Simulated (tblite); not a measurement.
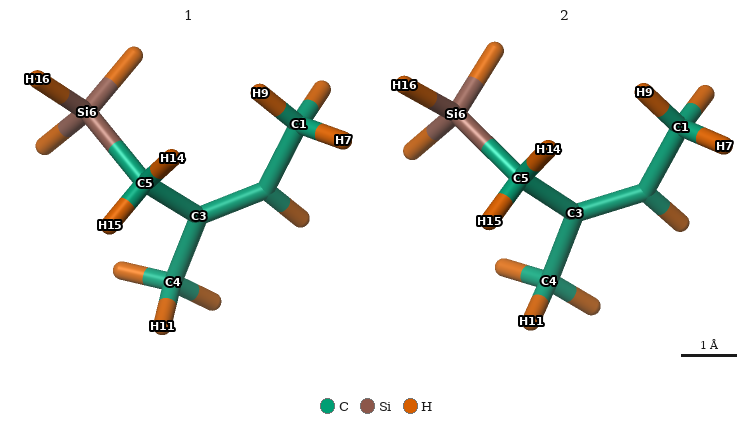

Two geometries of C₅H₁₂Si, drawn at one scale. One is the start of a relaxation, the other its converged end. A stick model, seen at a tilt.

Method: GFN2-xTB geometry optimisation, gas phase in tblite. 

Which geometry has the lower energy?

Answer. Structure 1 is the relaxed one. The energy falls by 10.8 kJ/mol in 69 geometry steps. An H atom moves most after the best rigid fit: 0.29 Å. Largest moves by element: H 0.29 Å, Si 0.14 Å, C 0.12 Å. Some distances before and after: C–Si 1.874 → 1.908 Å, H–Si 1.499 → 1.466 Å, C–C 1.355 → 1.328 Å, C–C 1.526 → 1.501 Å. Among the angles between lasting bonds that change: C–C–Si 115.6° → 111.7°, C–C–C 118.8° → 121.1°, C–C–H 114.2° → 112.2°.

Cost: the GFN2-xTB geometry optimisation behind this (18 atoms in its input) took 0.7 s of wall time on one thread of Arm Neoverse N1, with a peak memory of 0.18 GiB. The host was shared with other jobs.
